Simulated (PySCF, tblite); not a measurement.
# C4H5N: protonation, part 2 of 4

tblite 0.8.0 and PySCF 2.14.0. Atoms count from 0.

## 8. Infrared spectrum with GFN2-xTB

What the job is given:

```
{"job": {"kind": "ir", "xc": "GFN2-xTB", "basis": "xTB"}, "charge": 1, "multiplicity": 1}
C      2.399258    -0.321212    -1.014950
C      1.393402    -0.404708    -0.372967
C      0.168739    -0.511395     0.402228
N     -0.919936     0.126002    -0.300265
C     -1.784255     0.903207     0.196398
H      3.296579    -0.252849    -1.558773
H      0.297679    -0.074936     1.396816
H     -0.070014    -1.578234     0.515191
H     -2.564737     1.340893    -0.413230
H     -1.766639     1.146293     1.253672
H     -0.930690    -0.084174    -1.303746
```

What it wrote:

```text
mode    cm-1     km/mol
  1      66.0      0.86
  2     171.7      3.98
  3     296.3      3.82
  4     399.6      7.66
  5     454.1     10.21
  6     596.0     21.85
  7     674.3     34.44
  8     703.1     35.63
  9     915.3     24.23
 10     932.4     20.97
 11     939.2      7.47
 12    1009.0      5.58
 13    1021.6     92.76
 14    1090.7      8.00
 15    1156.0     13.22
 16    1257.6      8.01
 17    1316.1      5.81
 18    1355.9     21.81
 19    1375.9     36.43
 20    1697.8     11.00
 21    2285.2      8.48
 22    2914.9      9.62
 23    2983.8      0.01
 24    3041.7     49.28
 25    3080.1     20.59
 26    3237.0     54.43
 27    3373.9     73.69
ZPE 229.356  H(298)-E 247.421  G(298)-E 154.207 kJ/mol  S 312.64 J/(mol K)
```

Hardware: 1 thread of Intel Xeon at 2.70GHz, shared host.

Which atoms move in the most intense modes:

```csv
cm⁻¹,km/mol,atoms
674,34.4,"H5 83 %, C0 13 %"
703,35.6,"H5 81 %, C0 13 %"
915,24.2,"C2 30 %, H7 17 %, N3 14 %, H10 12 %"
1022,92.8,"H9 49 %, H10 18 %, C4 15 %, H8 14 %"
1376,36.4,"H6 49 %, H7 42 %"
3042,49.3,"H9 68 %, H8 27 %"
3237,54.4,H10 93 %
3374,73.7,"H5 85 %, C0 13 %"
```

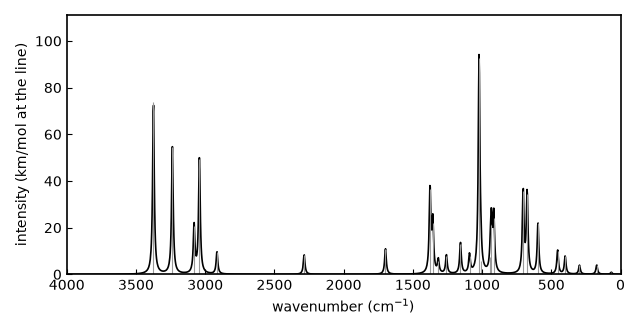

The infrared spectrum from these modes, unscaled. Lines are broadened to a width of 14 cm⁻¹ (Lorentzian).

## 9. Optimising the geometry at PBE-D3(BJ)/def2-SVP

This step treats C4H6N+, `C#CC[NH+]=C`.

The job, as its differences from that of step 8:

```diff
@@ -1,2 +1,2 @@
-{"job": {"kind": "ir", "xc": "GFN2-xTB", "basis": "xTB"}, "charge": 1, "multiplicity": 1}
+{"job": {"xc": "PBE", "basis": "def2-SVP", "d3": "d3bj", "grid": 1, "kind": "geom"}, "charge": 1, "multiplicity": 1}
 C      2.399258    -0.321212    -1.014950
```

What it wrote:

```text
step   0  E = -210.00560809  max force = 0.037972
step   1  E = -210.01074505  max force = 0.004206
step   2  E = -210.01082949  max force = 0.000434
step   3  E = -210.01089011  max force = 0.002011
step   4  E = -210.01092923  max force = 0.001814
step   5  E = -210.01093866  max force = 0.000574
step   6  E = -210.01093927  max force = 0.000128
optimisation converged
```

Wall time 64 s (1 thread of Intel Xeon at 2.70GHz, shared host).

The steps of the relaxation:

```csv
step,energy from step 0 (eV),largest force component (eV/Å)
0,0.0000,1.9526
1,-0.1398,0.2163
2,-0.1421,0.0223
3,-0.1437,0.1034
4,-0.1448,0.0933
5,-0.1451,0.0295
6,-0.1451,0.0066
```

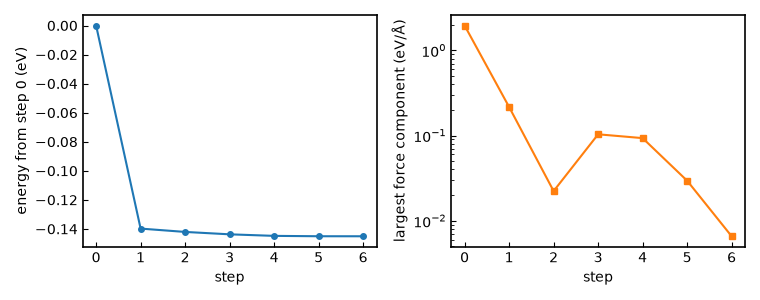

Energy and largest force along the relaxation.

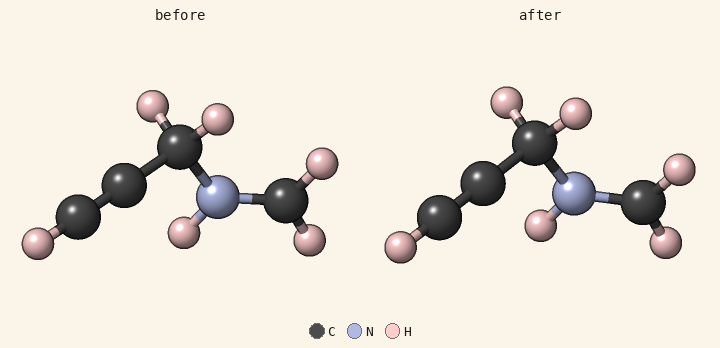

Before and after, at one scale.

Distances of close pairs at the start and the end, largest changes first:

| bond | before (Å) | after (Å) | change (Å) |
| --- | --- | --- | --- |
| C2–N3 | 1.444 | 1.489 | +0.045 |
| C0–H5 | 1.051 | 1.085 | +0.034 |
| C0–C1 | 1.196 | 1.221 | +0.024 |
| N3–C4 | 1.264 | 1.285 | +0.021 |
| C4–H8 | 1.083 | 1.104 | +0.021 |
| C4–H9 | 1.085 | 1.104 | +0.019 |
| C2–H6 | 1.094 | 1.110 | +0.016 |
| C2–H7 | 1.099 | 1.114 | +0.015 |

The next job starts from the end point, and lists it.

| at the end point | value |
| --- | --- |
| point group (found at 0.08 Å tolerance) | C1 |
| rotational constants (GHz, main isotopes) | 18.225, 2.651, 2.494 |

## 10. Harmonic vibrations (C4H6N+, C#CC[NH+]=C, multiplicity 1): PBE-D3(BJ)/def2-SVP

What the job is given:

```
{"job": {"xc": "PBE", "basis": "def2-SVP", "d3": "d3bj", "grid": 2, "kind": "hessian"}, "charge": 1, "multiplicity": 1}
C      2.432405    -0.222310    -0.974271
C      1.403919    -0.387616    -0.338039
C      0.175230    -0.589380     0.409214
N     -0.964213     0.049653    -0.305507
C     -1.757980     0.944933     0.163307
H      3.353975    -0.081252    -1.529767
H      0.216466    -0.163409     1.433517
H     -0.074633    -1.670937     0.500909
H     -2.553679     1.361277    -0.478018
H     -1.636762     1.290434     1.205045
H     -1.072457    -0.244720    -1.292414
```

What it wrote:

```text
coarse grid: 9128 points
cycle   1  E = -209.9248780301  dE =  6.587e-01  |g| = 3.924e-01  |ddm| = 3.536e+00
cycle   2  E = -208.3336157435  dE =  1.591e+00  |g| = 1.684e+00  |ddm| = 2.553e+00
cycle   3  E = -209.9377545720  dE = -1.604e+00  |g| = 3.335e-01  |ddm| = 2.392e+00
cycle   4  E = -209.9571297061  dE = -1.938e-02  |g| = 2.348e-01  |ddm| = 4.002e-01
cycle   5  E = -209.9689530209  dE = -1.182e-02  |g| = 9.414e-02  |ddm| = 1.999e-01
cycle   6  E = -209.9702923563  dE = -1.339e-03  |g| = 7.066e-02  |ddm| = 1.270e-01
cycle   7  E = -209.9715163829  dE = -1.224e-03  |g| = 2.557e-02  |ddm| = 8.029e-02
cycle   8  E = -209.9716817757  dE = -1.654e-04  |g| = 3.692e-03  |ddm| = 2.373e-02
cycle   9  E = -209.9716848364  dE = -3.061e-06  |g| = 1.409e-03  |ddm| = 4.764e-03
final grid: 88056 points
cycle  10  E = -210.0109088252  dE = -2.361e-05  |g| = 1.018e-02  |ddm| = 2.692e-02
cycle  11  E = -210.0108734098  dE =  3.542e-05  |g| = 1.580e-02  |ddm| = 2.268e-02
cycle  12  E = -210.0109255563  dE = -5.215e-05  |g| = 6.777e-03  |ddm| = 1.542e-02
cycle  13  E = -210.0109368064  dE = -1.125e-05  |g| = 9.942e-04  |ddm| = 5.346e-03
cycle  14  E = -210.0109370221  dE = -2.156e-07  |g| = 4.020e-04  |ddm| = 1.023e-03
cycle  15  E = -210.0109370621  dE = -4.003e-08  |g| = 7.895e-05  |ddm| = 3.707e-04
cycle  16  E = -210.0109370637  dE = -1.610e-09  |g| = 1.211e-05  |ddm| = 8.994e-05
cycle  17  E = -210.0109370637  dE = -4.394e-11  |g| = 2.253e-06  |ddm| = 1.766e-05
converged SCF energy = -210.0109370637

mode    cm-1
  1      85.8
  2     172.2
  3     303.3
  4     417.0
  5     449.0
  6     609.0
  7     690.1
  8     740.7
  9     882.8
 10     932.3
 11     984.2
 12    1003.8
 13    1061.6
 14    1117.5
 15    1223.1
 16    1306.0
 17    1376.9
 18    1382.9
 19    1432.5
 20    1694.1
 21    2182.8
 22    2970.4
 23    3041.2
 24    3075.9
 25    3204.8
 26    3377.4
 27    3390.4
ZPE 233.917  H(298)-E 251.697  G(298)-E 158.758 kJ/mol  S 311.72 J/(mol K)
```

It took 3.4 min on 1 thread of Intel Xeon at 2.70GHz, shared host; peak memory 1.5 GiB.

Zero-point energy 233.92 kJ/mol (xTB gave 229.36).

## 11. Single point (C₄H₆N+, C#CC[NH+]=C, multiplicity 1): PBE0-D3(BJ)/def2-TZVP

Geometry: PBE-D3(BJ)/def2-SVP.

The job, as its differences from that of step 10:

```diff
@@ -1,2 +1,2 @@
-{"job": {"xc": "PBE", "basis": "def2-SVP", "d3": "d3bj", "grid": 2, "kind": "hessian"}, "charge": 1, "multiplicity": 1}
+{"job": {"kind": "sp", "xc": "PBE0", "basis": "def2-TZVP", "d3": "d3bj", "grid": 2}, "charge": 1, "multiplicity": 1}
 C      2.432405    -0.222310    -0.974271
```

What it wrote:

```text
coarse grid: 9128 points
cycle   1  E = -210.2198518795  dE =  8.070e-01  |g| = 3.930e-01  |ddm| = 2.763e+00
cycle   2  E = -210.1783830518  dE =  4.147e-02  |g| = 5.620e-01  |ddm| = 1.014e+00
cycle   3  E = -210.2587251730  dE = -8.034e-02  |g| = 1.578e-01  |ddm| = 5.392e-01
cycle   4  E = -210.2637337561  dE = -5.009e-03  |g| = 6.824e-02  |ddm| = 1.179e-01
cycle   5  E = -210.2648337857  dE = -1.100e-03  |g| = 1.223e-02  |ddm| = 5.019e-02
cycle   6  E = -210.2648571937  dE = -2.341e-05  |g| = 6.456e-03  |ddm| = 1.044e-02
cycle   7  E = -210.2648664418  dE = -9.248e-06  |g| = 9.104e-04  |ddm| = 4.576e-03
final grid: 88056 points
cycle   8  E = -210.2530006300  dE = -4.407e-05  |g| = 5.515e-03  |ddm| = 1.010e-01
cycle   9  E = -210.2529989735  dE =  1.657e-06  |g| = 6.208e-03  |ddm| = 8.912e-03
cycle  10  E = -210.2530069145  dE = -7.941e-06  |g| = 1.915e-03  |ddm| = 4.526e-03
cycle  11  E = -210.2530076964  dE = -7.819e-07  |g| = 3.779e-04  |ddm| = 1.179e-03
cycle  12  E = -210.2530077137  dE = -1.730e-08  |g| = 2.631e-04  |ddm| = 3.318e-04
cycle  13  E = -210.2530077303  dE = -1.662e-08  |g| = 2.922e-05  |ddm| = 1.529e-04
cycle  14  E = -210.2530077305  dE = -1.905e-10  |g| = 8.566e-06  |ddm| = 2.709e-05
converged SCF energy = -210.2530077305
```

Wall time 22 s (1 thread of Intel Xeon at 2.70GHz, shared host); peak memory 0.61 GiB.

## 12. Single point (C4H5N): PBE0-D3(BJ)/def2-TZVP in water

Geometry: PBE-D3(BJ)/def2-SVP.

What the job is given:

```
{"job": {"kind": "sp", "xc": "PBE0", "basis": "def2-TZVP", "d3": "d3bj", "grid": 2, "solvent": "water"}, "charge": 0, "multiplicity": 1}
C      2.339280    -0.312297    -1.023768
C      1.304894    -0.442667    -0.386832
C      0.074454    -0.575988     0.395443
N     -1.099999    -0.124813    -0.350751
C     -1.774548     0.828039     0.158453
H      3.250930    -0.203045    -1.593804
H      0.199951    -0.042195     1.373779
H     -0.077000    -1.652906     0.636602
H     -2.675991     1.195780    -0.370466
H     -1.513293     1.329789     1.124897
```

What it wrote:

```text
final grid: 82688 points
cycle   1  E = -209.9084323072  dE = -1.225e-03  |g| = 4.748e-02  |ddm| = 3.092e-01
cycle   2  E = -209.9074073671  dE =  1.025e-03  |g| = 8.473e-02  |ddm| = 1.706e-01
cycle   3  E = -209.9089740434  dE = -1.567e-03  |g| = 7.757e-03  |ddm| = 7.955e-02
cycle   4  E = -209.9089867687  dE = -1.273e-05  |g| = 3.179e-03  |ddm| = 7.804e-03
cycle   5  E = -209.9089886983  dE = -1.930e-06  |g| = 1.639e-03  |ddm| = 3.882e-03
cycle   6  E = -209.9089893751  dE = -6.769e-07  |g| = 3.354e-04  |ddm| = 2.415e-03
cycle   7  E = -209.9089894020  dE = -2.682e-08  |g| = 6.564e-05  |ddm| = 6.486e-04
cycle   8  E = -209.9089894029  dE = -9.179e-10  |g| = 1.830e-05  |ddm| = 7.229e-05
converged SCF energy = -209.9089894029
```

It took 19 s on 1 thread of Intel Xeon at 2.70GHz, shared host; peak memory 0.64 GiB.

## 13. Single point (C₄H₆N+, C#CC[NH+]=C, multiplicity 1): PBE0-D3(BJ)/def2-TZVP in water

Geometry: PBE-D3(BJ)/def2-SVP.

What the job is given:

```
{"job": {"kind": "sp", "xc": "PBE0", "basis": "def2-TZVP", "d3": "d3bj", "grid": 2, "solvent": "water"}, "charge": 1, "multiplicity": 1}
C      2.432405    -0.222310    -0.974271
C      1.403919    -0.387616    -0.338039
C      0.175230    -0.589380     0.409214
N     -0.964213     0.049653    -0.305507
C     -1.757980     0.944933     0.163307
H      3.353975    -0.081252    -1.529767
H      0.216466    -0.163409     1.433517
H     -0.074633    -1.670937     0.500909
H     -2.553679     1.361277    -0.478018
H     -1.636762     1.290434     1.205045
H     -1.072457    -0.244720    -1.292414
```

What it wrote:

```text
final grid: 88056 points
cycle   1  E = -210.3555072916  dE = -1.631e-03  |g| = 7.265e-02  |ddm| = 3.240e-01
cycle   2  E = -210.3517919832  dE =  3.715e-03  |g| = 1.422e-01  |ddm| = 1.226e-01
cycle   3  E = -210.3568134973  dE = -5.022e-03  |g| = 1.079e-02  |ddm| = 8.379e-02
cycle   4  E = -210.3568423946  dE = -2.890e-05  |g| = 2.289e-03  |ddm| = 1.104e-02
cycle   5  E = -210.3568433976  dE = -1.003e-06  |g| = 1.377e-03  |ddm| = 3.247e-03
cycle   6  E = -210.3568437859  dE = -3.883e-07  |g| = 4.696e-04  |ddm| = 9.128e-04
cycle   7  E = -210.3568438302  dE = -4.432e-08  |g| = 5.109e-05  |ddm| = 3.431e-04
cycle   8  E = -210.3568438309  dE = -6.345e-10  |g| = 1.524e-05  |ddm| = 5.989e-05
converged SCF energy = -210.3568438309
```

It took 22 s on 1 thread of Intel Xeon at 2.70GHz, shared host; peak memory 0.66 GiB.

## 14. Relaxing the molecule with GFN2-xTB

This step treats C₄H₆N+, `C=[C+]CN=C`.

What the job is given:

```
{"job": {"kind": "relax", "xc": "GFN2-xTB", "basis": "xTB"}, "charge": 1, "multiplicity": 1}
C      2.355500    -0.318400    -1.029000
C      1.294200    -0.434000    -0.409800
C      0.091900    -0.583600     0.398600
N     -1.102500    -0.110200    -0.371400
C     -1.777800     0.824200     0.169800
H      3.239900    -0.204800    -1.602600
H      0.200400    -0.036400     1.362800
H     -0.065600    -1.643900     0.641600
H     -2.667000     1.188900    -0.371700
H     -1.522700     1.327100     1.130200
H      2.856200    -0.351300    -0.109800
```

What it wrote:

```text
step      E/eV     max force
  0    -378.70262    2.953
  1    -378.85923    3.134
  2    -378.99338    2.011
  3    -379.09432    1.680
  4    -379.30186    1.468
  5    -379.40808    1.256
  6    -379.53033    0.729
  7    -379.56426    0.711
  8    -379.62233    0.744
  9    -379.66815    0.716
 10    -379.70497    0.764
 11    -379.72735    0.432
 12    -379.74649    0.375
 13    -379.76259    0.345
 14    -379.77341    0.344
 15    -379.78419    0.333
 16    -379.79481    0.277
 17    -379.80561    0.312
 18    -379.81664    0.261
 19    -379.82789    0.285
 20    -379.83923    0.313
 21    -379.84879    0.285
 22    -379.85640    0.265
 23    -379.86308    0.266
 24    -379.86950    0.293
 25    -379.87405    0.209
 26    -379.87758    0.177
 27    -379.88092    0.164
 28    -379.88468    0.210
 29    -379.88829    0.201
 30    -379.89119    0.158
 31    -379.89296    0.110
 32    -379.89461    0.118
 33    -379.89591    0.095
 34    -379.89708    0.064
 35    -379.89745    0.061
 36    -379.89852    0.059
 37    -379.89901    0.058
 38    -379.89967    0.070
 39    -379.90047    0.093
 40    -379.90164    0.112
 41    -379.90276    0.093
 42    -379.90359    0.064
 43    -379.90411    0.066
 44    -379.90448    0.056
 45    -379.90483    0.043
 46    -379.90515    0.050
 47    -379.90540    0.046
 48    -379.90560    0.052
 49    -379.90588    0.057
 50    -379.90632    0.067
 51    -379.90699    0.086
 52    -379.90783    0.076
 53    -379.90869    0.075
 54    -379.90954    0.074
 55    -379.91036    0.074
 56    -379.91105    0.064
 57    -379.91155    0.055
 58    -379.91202    0.064
 59    -379.91268    0.097
 60    -379.91378    0.129
 61    -379.91486    0.275
 62    -379.91754    0.187
 63    -379.92116    0.236
 64    -379.92629    0.230
 65    -379.92905    0.561
 66    -379.93545    0.381
 67    -379.94189    0.162
 68    -379.94607    0.231
 69    -379.94854    0.254
 70    -379.95073    0.246
 71    -379.95267    0.135
 72    -379.95466    0.162
 73    -379.95757    0.232
 74    -379.95999    0.141
 75    -379.96270    0.201
 76    -379.96565    0.186
 77    -379.96760    0.213
 78    -379.96905    0.112
 79    -379.97047    0.091
 80    -379.97115    0.094
 81    -379.97162    0.126
 82    -379.97191    0.061
 83    -379.97234    0.052
 84    -379.97260    0.084
 85    -379.97293    0.075
 86    -379.97319    0.063
 87    -379.97346    0.051
 88    -379.97366    0.069
 89    -379.97384    0.077
 90    -379.97410    0.081
 91    -379.97465    0.075
 92    -379.97546    0.065
 93    -379.97618    0.050
 94    -379.97650    0.024
 95    -379.97657    0.016
 96    -379.97659    0.010
 97    -379.97660    0.007
```

The steps of the relaxation: (not every step is listed)

| step | energy from step 0 (eV) | largest force (eV/Å) |
| --- | --- | --- |
| 0 | 0.0000 | 2.9526 |
| 1 | -0.1566 | 3.1342 |
| 2 | -0.2908 | 2.0114 |
| 3 | -0.3917 | 1.6803 |
| 4 | -0.5992 | 1.4685 |
| 5 | -0.7055 | 1.2562 |
| 6 | -0.8277 | 0.7294 |
| 7 | -0.8616 | 0.7109 |
| 8 | -0.9197 | 0.7440 |
| 16 | -1.0922 | 0.2771 |
| 24 | -1.1669 | 0.2926 |
| 32 | -1.1920 | 0.1182 |
| 40 | -1.1990 | 0.1116 |
| 48 | -1.2030 | 0.0520 |
| 56 | -1.2084 | 0.0641 |
| 64 | -1.2237 | 0.2297 |
| 72 | -1.2520 | 0.1621 |
| 80 | -1.2685 | 0.0935 |
| 88 | -1.2710 | 0.0693 |
| 92 | -1.2728 | 0.0647 |
| 93 | -1.2736 | 0.0495 |
| 94 | -1.2739 | 0.0244 |
| 95 | -1.2739 | 0.0163 |
| 96 | -1.2740 | 0.0105 |
| 97 | -1.2740 | 0.0070 |

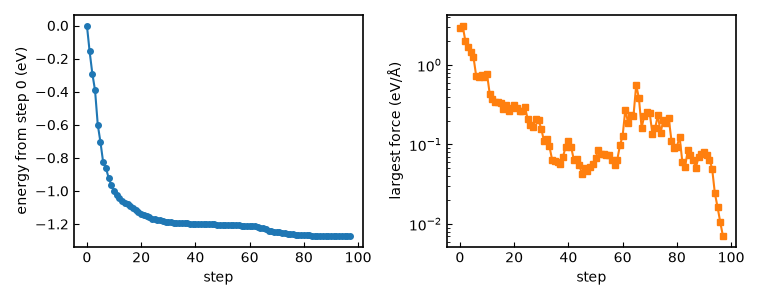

Energy and largest force along the relaxation.

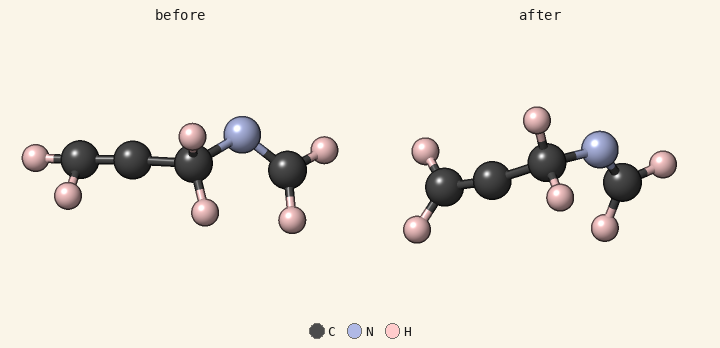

The geometry before (left) and after (right).

Distances of close pairs at the start and the end, largest changes first:

```
  bond  before (Å)  after (Å)  change (Å)
 C2–N3       1.498      1.427      -0.071
 C1–C2       1.457      1.403      -0.053
C0–H10       1.047      1.086      +0.038
 C0–C1       1.234      1.265      +0.031
 N3–C4       1.274      1.245      -0.028
 C0–H5       1.060      1.088      +0.028
 C4–H9       1.114      1.092      -0.022
 C4–H8       1.103      1.082      -0.022
```

The next job starts from the end point, and lists it.

(Continued in part 3 of 4.)
